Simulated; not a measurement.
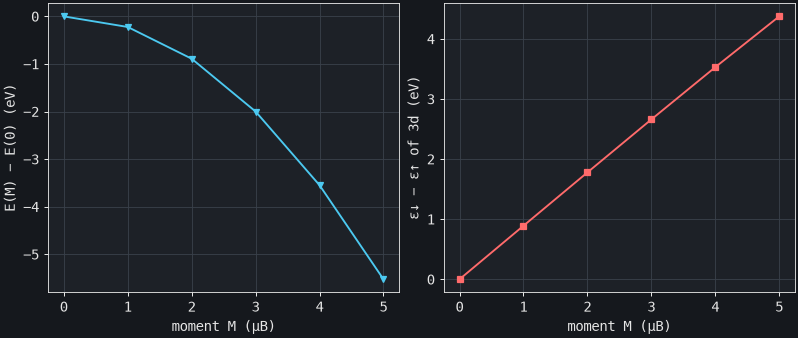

For Mn in [Ar] 3d5 4s2, the spin moment of the 3d shell is fixed at a series of values. The calculation used the in-house radial solver at this level: scalar-relativistic Kohn-Sham, PBE, spin-polarised, spherical densities, finite nucleus. The plot shows the energy and the exchange splitting.

Q: What is the spin-polarisation energy, and which exchange integral follows?

A: The energy falls with the moment, to −5.52 eV at M = 5 μB, the largest moment run, in line with Hund's first rule (at fractional spins the functional's fractional-spin error adds to the fall). A fit E = −I M²/4 gives an exchange integral I of about 0.89 eV, and the exchange splitting grows nearly in proportion to M, to 4.37 eV (0.87 eV per μB).

Time and hardware: 6 timed runs behind this needed 0.22 to 0.24 s of wall time each (median 0.23 s), on one thread (processor not recorded).
